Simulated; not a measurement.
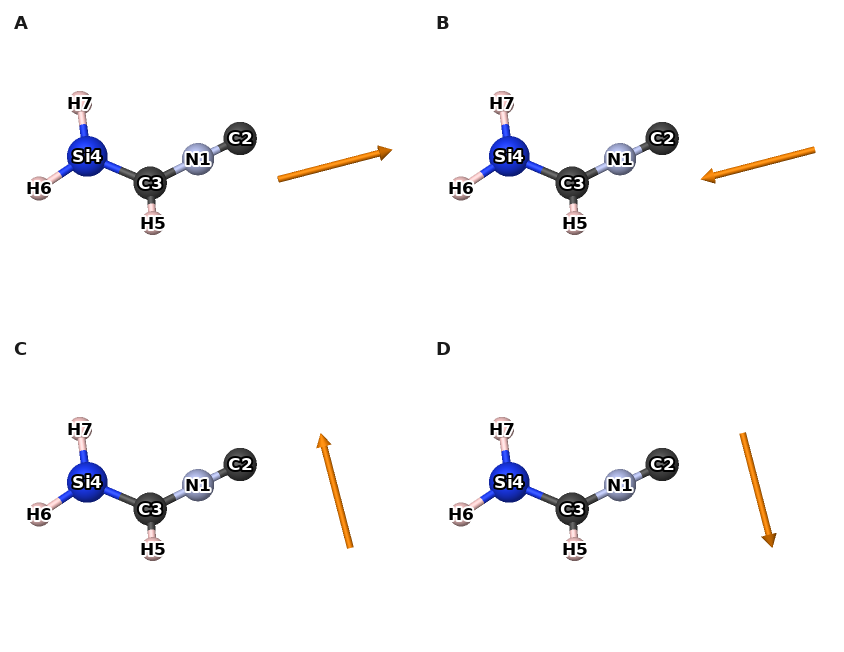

The same molecule four times, each with an arrow. The computed structure is the end point of a PBE-D4/def2-SVP optimisation. No frequency run is at hand to confirm it as a minimum. Method: RKS PBE-D4/def2-SVP.

**Which arrow points along the dipole moment, from the negative to the positive end?**

B. The dipole moment is 4.42 D; it points from the side of C2 to the side of H6 (the outermost atoms at the two ends).

Time and hardware: the run behind this (7 atoms in its input) needed 9 s (wall time) on 2 threads of Arm Neoverse V1. The host was shared, and the program was a development build.
